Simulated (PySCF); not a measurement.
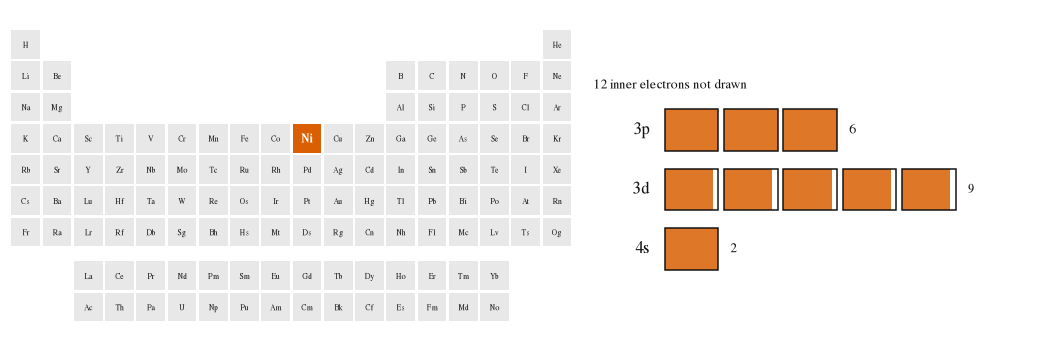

Figure 1. Left, the place of nickel in the periodic table; right, the outer shells of the nominal configuration: a box for each of the 2l + 1 orbitals, shaded by the share of the shell that is filled, with the electron count at the right.

## Ni⁻: atomic calculation

- system: Ni⁻, configuration 1s2 2s2 2p6 3s2 3p6 3d9 4s2, multiplicity 2.
- method: unrestricted BP86, aug-cc-pVTZ-DK, spin-free X2C-1e, Gaussian nucleus (PySCF)

## The input
```python
from pyscf import gto, scf, dft, mp, cc
import basis_set_exchange as bse
mol = gto.M(atom="Ni 0 0 0", charge=-1, spin=1, symmetry="D2h",
            basis=gto.basis.parse(bse.get_basis("aug-cc-pVTZ-DK", elements=["Ni"], fmt="nwchem")),
            nucmod="G")
mf = dft.UKS(mol, xc="B88,P86").sfx2c1e()
mf.irrep_nelec = {'Ag': (6, 5), 'B1g': (1, 1), 'B2g': (1, 1), 'B3g': (1, 1), 'B1u': (2, 2), 'B2u': (2, 2), 'B3u': (2, 2)}
mf.kernel()
```

The script is an equivalent of what the driver set up; the driver started from orbitals of its own, so the log can be shorter than this script's would be, and it computed the properties (radii, ⟨L²⟩, response) afterwards. It held the occupations shell by shell, which the script's counts by irreducible representation don't always enforce.

## The program's output (extracts)
```
damping factor = 0
level_shift factor = 0
DIIS = <class 'pyscf.scf.diis.CDIIS'>
diis_start_cycle = 1
diis_space = 10
diis_damp = 0
SCF conv_tol = 1e-09
SCF conv_tol_grad = None
number electrons alpha = 15  beta = 14
XC functionals = B88,P86
    A. D. Becke.,  Phys. Rev. A 38, 3098 (1988)
    J. P. Perdew.,  Phys. Rev. B 33, 8822 (1986)
cycle= 1 E= -1520.66265551317  delta_E= 0.18  |g|= 1.06  |ddm|= 1.71
cycle= 2 E= -1519.43320901984  delta_E= 1.23  |g|= 2.93  |ddm|= 1.94
cycle= 3 E= -1520.8116397958  delta_E= -1.38  |g|= 0.555  |ddm|= 1.08
cycle= 4 E= -1520.87741841939  delta_E= -0.0658  |g|= 0.23  |ddm|= 0.761
cycle= 5 E= -1520.89293750594  delta_E= -0.0155  |g|= 0.0339  |ddm|= 0.494
cycle= 6 E= -1520.89340911067  delta_E= -0.000472  |g|= 0.00754  |ddm|= 0.0732
cycle= 7 E= -1520.89343703026  delta_E= -2.79e-05  |g|= 0.000844  |ddm|= 0.0156
cycle= 8 E= -1520.89343718001  delta_E= -1.5e-07  |g|= 6.55e-05  |ddm|= 0.00268
cycle= 9 E= -1520.89343718281  delta_E= -2.81e-09  |g|= 3.1e-05  |ddm|= 0.000237
cycle= 10 E= -1520.89343718281  delta_E= 1.59e-12  |g|= 7.63e-05  |ddm|= 0.000412
cycle= 11 E= -1520.89343718292  delta_E= -1.04e-10  |g|= 3.25e-05  |ddm|= 0.000268
cycle= 12 E= -1520.89343718142  delta_E= 1.49e-09  |g|= 0.000181  |ddm|= 0.000774
cycle= 13 E= -1520.89343718297  delta_E= -1.54e-09  |g|= 8.95e-06  |ddm|= 0.000894
cycle= 14 E= -1520.89343718297  delta_E= -3.64e-12  |g|= 8.33e-08  |ddm|= 4.69e-05
converged SCF energy = -1520.89343718297  <S^2> = 0.75595348  2S+1 = 2.0059446
```

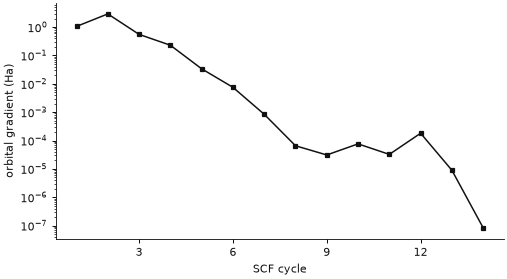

Figure 2. Convergence: orbital gradient against the SCF cycle. The residual falls unevenly and jumps up by a factor of two or more 3 times on the way down. It goes from 1.1 to 8.3×10⁻⁸ in 14 steps.

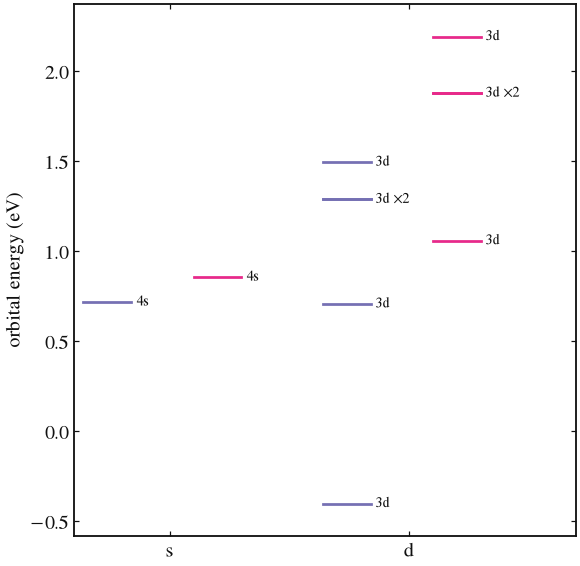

Figure 3. Orbital energies of the mean field, from the top down to −0.400 eV, by angular momentum, α spin at the left of each column and β at the right; ×n counts the orbitals under one label. Empty levels that the record names by l alone aren't drawn. The highest filled orbital is 3d β at 2.19 eV, the lowest empty one d β at 2.19 eV. A filled level above zero isn't a property of the atom (see the remarks).

## Key numbers

- outcome: converged; a filled orbital lies above zero
- total energy: −1520.8934 hartree
- ⟨S²⟩: 0.756
- ⟨L²⟩: 6.04
- SCF iterations: 14
- hardware: 1 CPU thread, shared host
- CPU time: 4.7 s (integrals apart)

## Remarks

The highest filled orbital (3d, 2.19 eV) lies above zero. That is common for anions, where the functional's self-interaction leaves the outer electrons unbound; only the finite basis holds them, so such levels depend on it.
